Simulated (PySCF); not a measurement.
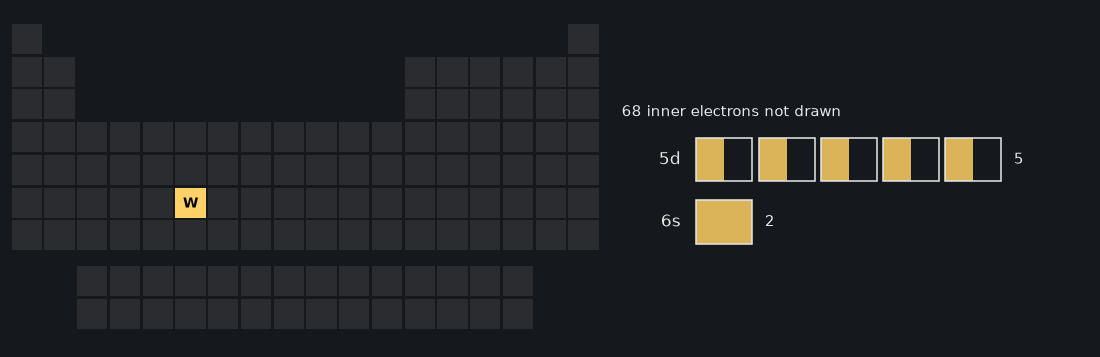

*Left, the place of tungsten in the periodic table; right, the outer shells of the nominal configuration: a box for each of the 2l + 1 orbitals, shaded by the share of the shell that is filled, with the electron count at the right.*

## Run report: W⁻, atomic calculation

W⁻, configuration 1s2 2s2 2p6 3s2 3p6 3d10 4s2 4p6 4d10 4f14 5s2 5p6 5d5 6s2, multiplicity 6. Computed at this level: unrestricted LDA, aug-cc-pwCVQZ-PP with ECP60, scalar-relativistic core potential (PySCF).

### Log (extracts)
```
damping factor = 0
level_shift factor = 0
DIIS = <class 'pyscf.scf.diis.CDIIS'>
diis_start_cycle = 1
diis_space = 10
diis_damp = 0
SCF conv_tol = 1e-09
SCF conv_tol_grad = None
number electrons alpha = 10  beta = 5
XC functionals = LDA,VWN
    P. A. M. Dirac.,  Math. Proc. Cambridge Philos. Soc. 26, 376 (1930)
    F. Bloch.,  Z. Phys. 57, 545 (1929)
    S. H. Vosko, L. Wilk, and M. Nusair.,  Can. J. Phys. 58, 1200 (1980)
cycle= 1 E= -67.2016326816945  delta_E= -0.0339  |g|= 0.0456  |ddm|= 3.23
cycle= 2 E= -67.2030256197052  delta_E= -0.00139  |g|= 0.018  |ddm|= 0.159
cycle= 3 E= -67.2031903957889  delta_E= -0.000165  |g|= 0.00524  |ddm|= 0.0711
cycle= 4 E= -67.2031651760177  delta_E= 2.52e-05  |g|= 0.00765  |ddm|= 0.0234
cycle= 5 E= -67.2032172312413  delta_E= -5.21e-05  |g|= 0.000203  |ddm|= 0.0176
cycle= 6 E= -67.2032173052098  delta_E= -7.4e-08  |g|= 5.19e-06  |ddm|= 0.000642
cycle= 7 E= -67.203217305262  delta_E= -5.22e-11  |g|= 9.11e-08  |ddm|= 2.23e-05
converged SCF energy = -67.203217305262  <S^2> = 8.8014709  2S+1 = 6.0171325
```

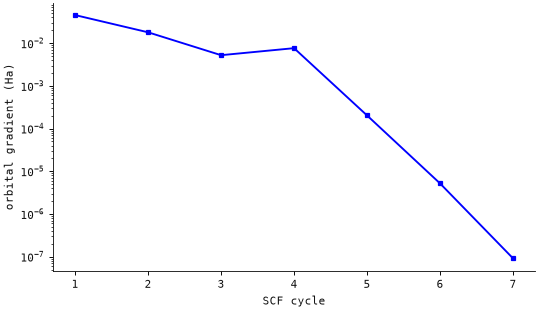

*Convergence: orbital gradient against the SCF cycle.*

The residual falls almost steadily, with no more than small rises or pauses. It goes from 0.046 to 9.1×10⁻⁸ in 7 steps.

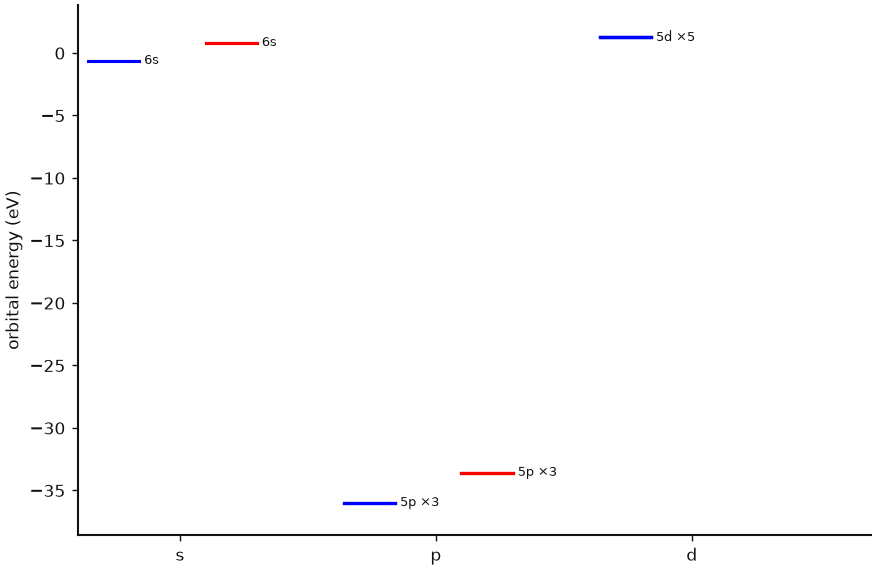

*Orbital energies of the mean field, from the top down to −36.0 eV, by angular momentum, α spin at the left of each column and β at the right; ×n counts the orbitals under one label.*

The highest filled orbital is 5d α at 1.26 eV, the lowest empty one p α at 2.05 eV. A filled level above zero isn't a property of the atom (see the remarks).

### Input
```python
from pyscf import gto, scf, dft, mp, cc
import basis_set_exchange as bse
txt = bse.get_basis("aug-cc-pwCVQZ-PP", elements=["W"], fmt="nwchem", header=False)
cut = txt.index("\nECP")
mol = gto.M(atom="W 0 0 0", charge=-1, spin=5, symmetry="D2h",
            basis=gto.basis.parse(txt[:cut]),
            ecp={"W": gto.basis.parse_ecp(txt[cut:])})
mf = dft.UKS(mol, xc="LDA,VWN")
mf.irrep_nelec = {'Ag': (4, 2), 'B1g': (1, 0), 'B2g': (1, 0), 'B3g': (1, 0), 'B1u': (1, 1), 'B2u': (1, 1), 'B3u': (1, 1)}
mf.kernel()
```

The script is an equivalent of what the driver set up; the driver started from orbitals of its own, so the log can be shorter than this script's would be, and it computed the properties (radii, ⟨L²⟩, response) afterwards. It held the occupations shell by shell, which the script's counts by irreducible representation don't always enforce.

Launched within a batch (the task file carries these settings):
```bash
OMP_NUM_THREADS=1 python <driver script> TASK.json OUT
```

### Summary

- outcome: converged; a filled orbital lies above zero
- total energy (valence electrons, under a core potential): −67.203217 hartree
- ⟨S²⟩: 8.801
- SCF iterations: 7
- hardware: 1 CPU thread, shared host
- CPU time: 2.2 s (integrals apart)

### Notes

The highest filled orbital (5d, 1.26 eV) lies above zero. That is common for anions, where the functional's self-interaction leaves the outer electrons unbound; only the finite basis holds them, so such levels depend on it.
